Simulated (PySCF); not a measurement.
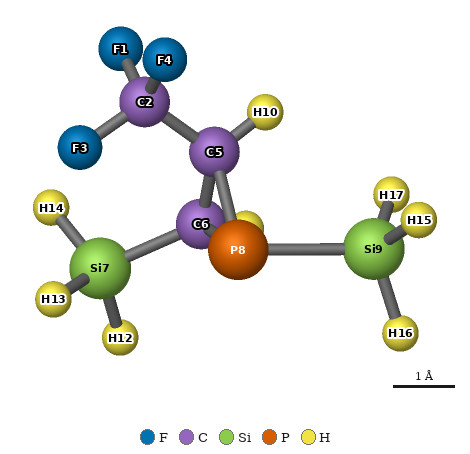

Fig. 1: The structure as given in the input (ball-and-stick view, seen at an oblique angle; atoms are numbered from 1 in the order of the input). Bond lengths as drawn: C–C 1.50 Å, C–F 1.33 to 1.34 Å, C–H 1.10 Å, C–P 1.86 to 1.88 Å, C–Si 1.89 Å, H–Si 1.49 to 1.50 Å and P–Si 2.27 Å.

## What a change does: NMR shielding calculation on C3H8F3PSi2

System: C3H8F3PSi2.
Method of run 1: GIAO PBE0/pcSseg-1 NMR shielding, non-relativistic, gas phase (PySCF 2.14.0).

The geometry comes from this level: PBE0-D3(BJ)/def2-SVP. Text and figures count atoms from 1; the logs count them from 0 in places.

### Input file, run 1
```
{"job": {"kind": "nmr", "xc": "PBE0", "basis": "pcSseg-1"}, "charge": 0, "multiplicity": 1}
F     -2.500818     1.166146    -1.006824
C     -1.623743     1.354767    -0.013213
F     -2.164457     0.830872     1.093829
F     -1.508362     2.668827     0.171026
C     -0.300315     0.731897    -0.347190
C     -0.058107    -0.730710    -0.152083
Si    -1.243224    -1.976111     0.633854
P      0.908139     0.374370     1.023583
Si     2.799943     0.617534    -0.209332
H      0.091994     1.169672    -1.271945
H      0.513565    -1.190527    -0.968846
H     -0.549603    -3.296773     0.552433
H     -1.524701    -1.657768     2.060254
H     -2.520923    -2.051922    -0.136623
H      3.391324     1.970616     0.015490
H      3.788784    -0.418198     0.216292
H      2.480752     0.439091    -1.661574
```

The first line tells a small driver script what to run in PySCF; the rest is the geometry in Å.

Command:
```bash
OMP_NUM_THREADS=1 python <driver script> task.json out
```

Hardware: 1 CPU thread, shared host.

### Output (run 1)
```
coarse grid: 16352 points
cycle   1  E = -1337.9239036715  dE =  1.064e+00  |g| = 8.592e-01  |ddm| = 3.823e+00
cycle   2  E = -1337.8118118230  dE =  1.121e-01  |g| = 1.243e+00  |ddm| = 1.053e+00
cycle   3  E = -1338.0482822877  dE = -2.365e-01  |g| = 6.088e-02  |ddm| = 6.355e-01
cycle   4  E = -1338.0486700232  dE = -3.877e-04  |g| = 4.117e-02  |ddm| = 9.833e-02
cycle   5  E = -1338.0490622837  dE = -3.923e-04  |g| = 9.074e-03  |ddm| = 4.855e-02
cycle   6  E = -1338.0490811649  dE = -1.888e-05  |g| = 2.994e-03  |ddm| = 1.512e-02
cycle   7  E = -1338.0490834644  dE = -2.299e-06  |g| = 8.934e-04  |ddm| = 4.583e-03
final grid: 147192 points
cycle   8  E = -1338.1207578607  dE = -4.687e-05  |g| = 6.413e-03  |ddm| = 3.323e-02
cycle   9  E = -1338.1207436779  dE =  1.418e-05  |g| = 1.011e-02  |ddm| = 1.464e-02
cycle  10  E = -1338.1207671510  dE = -2.347e-05  |g| = 7.519e-04  |ddm| = 1.019e-02
cycle  11  E = -1338.1207672868  dE = -1.358e-07  |g| = 3.143e-04  |ddm| = 1.453e-03
cycle  12  E = -1338.1207673090  dE = -2.226e-08  |g| = 1.076e-04  |ddm| = 3.486e-04
cycle  13  E = -1338.1207673110  dE = -1.966e-09  |g| = 1.805e-05  |ddm| = 9.150e-05
cycle  14  E = -1338.1207673110  dE = -6.094e-11  |g| = 5.738e-06  |ddm| = 2.276e-05
converged SCF energy = -1338.1207673110

GIAO shielding tensors (ppm)
atom      isotropic    diamagn.    paramagn.     s11        s22        s33       span
  0 F      247.271     472.976    -225.705    159.062    247.429    335.323    176.261
  1 C       52.338     243.346    -191.008     44.505     51.459     61.051     16.546
  2 F      266.036     475.984    -209.948    186.083    274.191    337.834    151.750
  3 F      249.855     471.263    -221.408    166.030    246.558    336.977    170.948
  4 C      152.001     258.794    -106.793    118.272    146.008    191.723     73.451
  5 C      179.037     260.768     -81.731    146.856    185.860    204.395     57.539
  6 Si     409.926     879.070    -469.144    369.285    401.673    458.822     89.537
  7 P      617.183     967.444    -350.261    372.504    546.525    932.521    560.016
  8 Si     395.131     880.111    -484.981    324.601    398.368    462.423    137.822
  9 H       29.183      33.366      -4.182     22.342     28.678     36.531     14.189
 10 H       30.572      34.027      -3.455     23.344     27.902     40.471     17.127
 11 H       26.993      28.150      -1.157     23.403     24.634     32.942      9.539
 12 H       27.333      28.261      -0.928     23.600     25.948     32.451      8.852
 13 H       26.864      28.043      -1.180     22.619     25.225     32.747     10.128
 14 H       27.022      28.481      -1.460     23.381     24.329     33.354      9.974
 15 H       27.169      28.694      -1.525     23.493     24.681     33.333      9.840
 16 H       28.162      29.808      -1.646     24.158     26.893     33.434      9.277
```

The input of run 2 differs as follows (lines with − go, lines with + come):
```diff
-"xc": "PBE0"
+"xc": "mPW1PW91"
+"pop": false
```

Predict how the results change.

The total energies belong to different methods, so their difference says nothing on which is more stable or more accurate. Of all shieldings, the largest change is that of P8, by −3.5 ppm. The functional changes from PBE0 to mPW1PW91. The number of SCF iterations is the same.

### Output (run 2)
```
coarse grid: 16352 points
cycle   1  E = -1338.6569725013  dE =  1.064e+00  |g| = 8.777e-01  |ddm| = 3.820e+00
cycle   2  E = -1338.5397268572  dE =  1.172e-01  |g| = 1.272e+00  |ddm| = 1.074e+00
cycle   3  E = -1338.7860363093  dE = -2.463e-01  |g| = 6.050e-02  |ddm| = 6.479e-01
cycle   4  E = -1338.7864076748  dE = -3.714e-04  |g| = 4.247e-02  |ddm| = 1.003e-01
cycle   5  E = -1338.7868299296  dE = -4.223e-04  |g| = 8.930e-03  |ddm| = 4.988e-02
cycle   6  E = -1338.7868483407  dE = -1.841e-05  |g| = 3.058e-03  |ddm| = 1.532e-02
cycle   7  E = -1338.7868507609  dE = -2.420e-06  |g| = 8.777e-04  |ddm| = 4.604e-03
final grid: 147192 points
cycle   8  E = -1338.8552949029  dE = -4.540e-05  |g| = 4.044e-03  |ddm| = 3.172e-02
cycle   9  E = -1338.8552898529  dE =  5.050e-06  |g| = 6.266e-03  |ddm| = 8.991e-03
cycle  10  E = -1338.8552986633  dE = -8.810e-06  |g| = 4.642e-04  |ddm| = 6.153e-03
cycle  11  E = -1338.8552987135  dE = -5.022e-08  |g| = 2.542e-04  |ddm| = 1.078e-03
cycle  12  E = -1338.8552987293  dE = -1.579e-08  |g| = 8.744e-05  |ddm| = 3.207e-04
cycle  13  E = -1338.8552987307  dE = -1.419e-09  |g| = 1.255e-05  |ddm| = 7.585e-05
cycle  14  E = -1338.8552987308  dE = -2.638e-11  |g| = 3.572e-06  |ddm| = 1.494e-05
converged SCF energy = -1338.8552987308

GIAO shielding tensors (ppm)
atom      isotropic    diamagn.    paramagn.     s11        s22        s33       span
  0 F      247.658     473.129    -225.471    159.148    247.662    336.163    177.015
  1 C       51.462     243.428    -191.966     43.417     50.472     60.496     17.078
  2 F      266.357     476.110    -209.753    186.022    274.462    338.586    152.564
  3 F      250.329     471.422    -221.093    166.118    247.116    337.752    171.635
  4 C      151.253     258.893    -107.640    117.601    145.226    190.932     73.331
  5 C      178.266     260.999     -82.733    146.033    185.196    203.568     57.535
  6 Si     407.860     879.112    -471.252    367.909    399.953    455.718     87.809
  7 P      613.668     967.692    -354.024    367.194    542.439    931.370    564.175
  8 Si     392.777     880.162    -487.385    323.457    395.727    459.146    135.689
  9 H       29.228      33.434      -4.206     22.398     28.737     36.549     14.150
 10 H       30.623      34.131      -3.508     23.435     27.958     40.475     17.040
 11 H       27.082      28.218      -1.136     23.505     24.726     33.016      9.511
 12 H       27.413      28.336      -0.923     23.687     26.037     32.515      8.828
 13 H       26.950      28.116      -1.166     22.718     25.325     32.807     10.090
 14 H       27.108      28.534      -1.426     23.481     24.428     33.414      9.933
 15 H       27.255      28.753      -1.498     23.593     24.775     33.398      9.806
 16 H       28.227      29.898      -1.671     24.221     26.969     33.493      9.272
```

### The two runs side by side

| quantity | run 1 | run 2 |
| --- | --- | --- |
| outcome | converged | converged |
| total energy (hartree) | −1338.120767 | −1338.855299 |
| HOMO (eV) | −7.70 | −7.73 |
| LUMO (eV) | −0.70 | −0.71 |
| dipole moment (D) | 2.58 | 2.60 |
| shielding of C2 (ppm) | 52.3 | 51.5 |
| shielding of F4 (ppm) | 249.9 | 250.3 |
| shielding of C5 (ppm) | 152.0 | 151.3 |
| shielding of C6 (ppm) | 179.0 | 178.3 |
| shielding of Si7 (ppm) | 409.9 | 407.9 |
| shielding of P8 (ppm) | 617.2 | 613.7 |
| shielding of Si9 (ppm) | 395.1 | 392.8 |
| SCF iterations | 14 | 14 |
| basis functions | 214 | 214 |
| wall time (shared host) | 38 s | 37 s |

Hardware used for the timed runs behind this: one thread of Arm Neoverse V2. The machines were shared with other jobs.
